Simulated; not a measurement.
# C3H9FMoO4: what the fields show

```xyz
18

C     1.6479   -2.0540   -0.5782
O     0.6372   -1.2837   -1.1498
Mo   -0.6203   -0.0625   -0.5565
O    -2.0229   -0.4601   -1.3551
F    -1.1675    1.3371    0.6065
O     0.1136    1.3484   -1.5141
C     0.1789    2.7405   -1.4397
O    -0.6250   -1.0287    1.0546
C    -1.0433   -0.8060    2.3695
H     2.5818   -1.4856   -0.5187
H     1.3436   -2.3543    0.4323
H     1.8102   -2.9441   -1.1907
H     1.2248    3.0603   -1.4272
H    -0.3185    3.1736   -2.3121
H    -0.3169    3.0895   -0.5283
H    -0.2289   -1.0482    3.0587
H    -1.3326    0.2391    2.5096
H    -1.8996   -1.4501    2.5909
```

Geometry: PBE0-D4/def2-TZVP; core potentials replace the inner electrons of Mo.

The calculation used RKS PBE0-D4/def2-TZVPP.

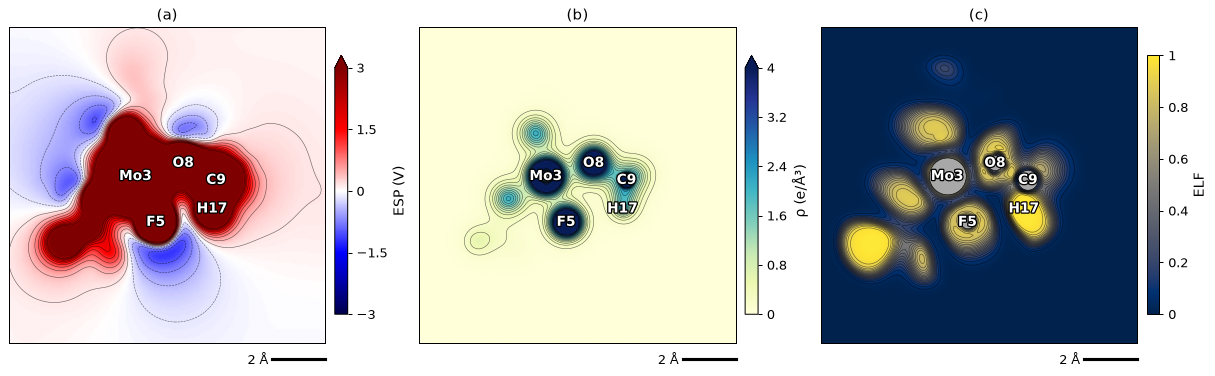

Figure 1. (a) electrostatic potential; (b) electron density; (c) electron localisation function on the plane of atoms O8, C9 and H17. Grey discs cover the atomic cores in the ELF map.

Q: What does the map show?

A:
- The section cuts through Mo, F, O, C and H sites.
- C–O (1.40 Å): the density is about 2.1 e/Å³ at the midpoint, with its minimum of 1.8 e/Å³ about 0.5 Å from C; the ELF peaks at about 0.85 between the atoms; a shared but strongly polarised pair.
- Mo–F (1.90 Å): the density is about 1 e/Å³ at the midpoint; the ELF peaks at about 0.80 in the valence shell of F, 0.5 Å from its nucleus, and drops to about 0.25 between the two atoms.
- C–H (1.09 Å): ρ at the midpoint is about 2.1 e/Å³; the ELF climbs to about 1 towards the hydrogen, as it does in any bond to H: an ordinary covalent bond to hydrogen.
- Mo–O (1.88 Å): ρ at the midpoint is about 1.1 e/Å³; the ELF peaks at about 0.80 in the valence shell of O, 0.5 Å from its nucleus, and drops to about 0.30 between the two atoms.
- In this plane, outside the dense part of the molecule, the potential is most negative (−1.2 V) near F5.

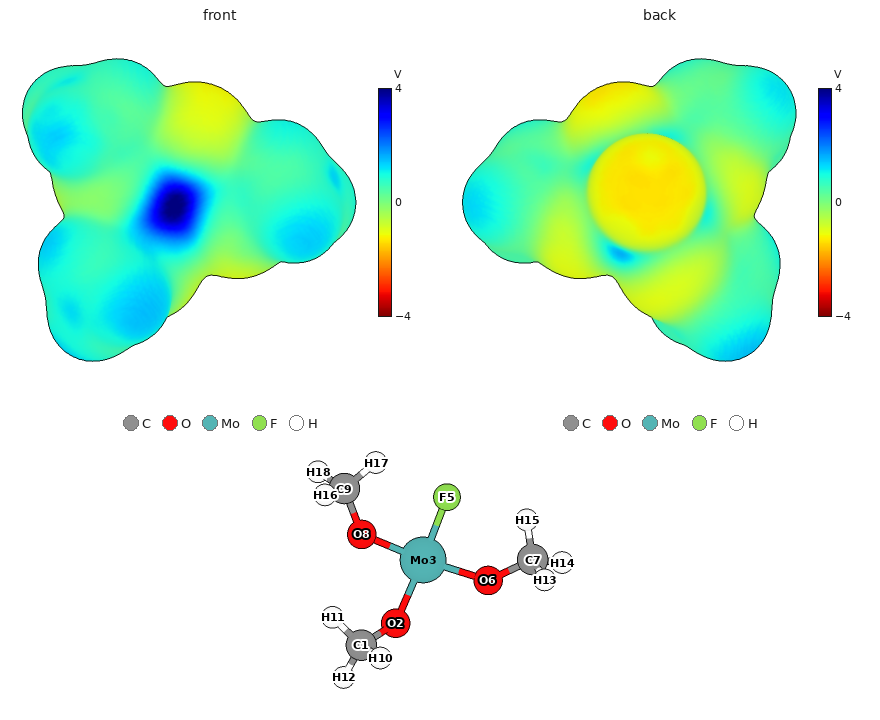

Figure 2. The electrostatic potential painted on the density surface at 0.004 e/bohr³, seen from the front and from behind; red is negative and blue positive. The bare structure is drawn below in the same view.

Q: Where is the surface potential most negative and most positive?

A: The most negative region (about −1.4 V) lies over O4, the most positive (about +3.8 V) over Mo3. O4 is a likely acceptor of a hydrogen bond.

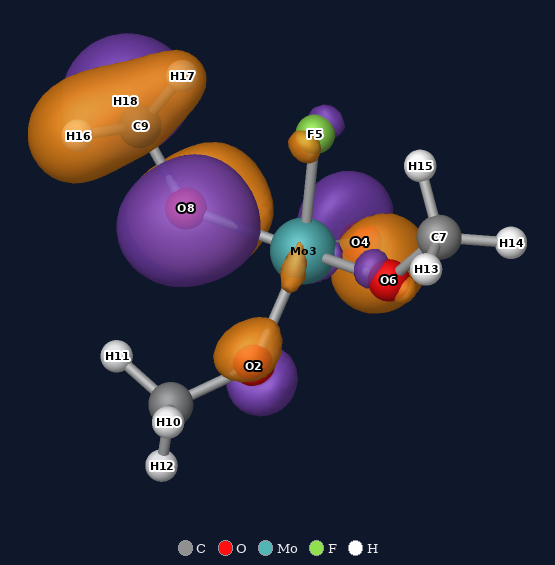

Figure 3. The HOMO−1 at ±0.08 Å⁻³ᐟ² (orange and purple are the two phases), seen at a tilt.

Q: Describe this orbital and give its energy.

A: Its weight (Hirshfeld) is mainly on O8 (about 50 %), C9 (about 15 %), O4 (about 10 %) and H18 (about 10 %). Its energy is −8.43 eV.

The PBE0-D4/def2-TZVPP single point behind this (18 atoms in its input) took 2.3 s on one NVIDIA H100 GPU, with 4 threads of AMD EPYC 7R13. Launch command: `dft run in.yaml --threads 4 --pin off --events-out ev --progress --plain --max-ram 46080MiB --backend cuda --devices 0, --max-vram 37GiB`. The host and GPU were shared with other jobs. The program was a development build.
